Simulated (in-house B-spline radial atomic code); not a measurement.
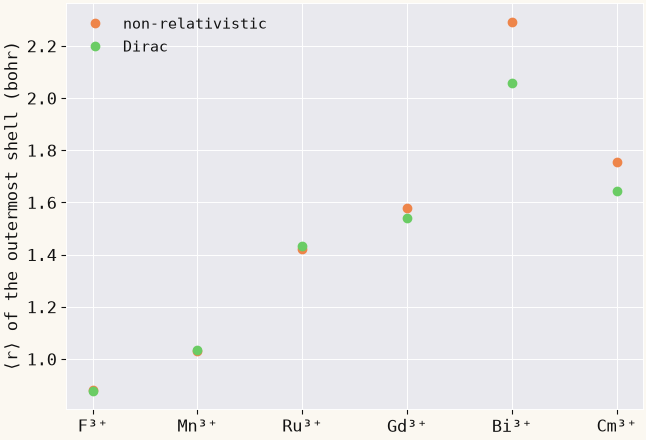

The effect of relativity on the mean radius of the outermost shell, taken as the one with the largest non-relativistic radius (j-weighted means). It refers to F³⁺, Mn³⁺, Ru³⁺, Gd³⁺, Bi³⁺ and Cm³⁺. The calculation used Hartree–Fock, non-relativistic against Dirac–Coulomb (a B-spline radial code).

**Does any expand?**

Yes, most in Ru³⁺ (4d, 1.42 to 1.43 bohr, 0.81 %): contracted inner s and p shells screen it better.

**Which outermost shell contracts most?**

Bi³⁺ (6s, 2.29 to 2.06 bohr, −10 %).
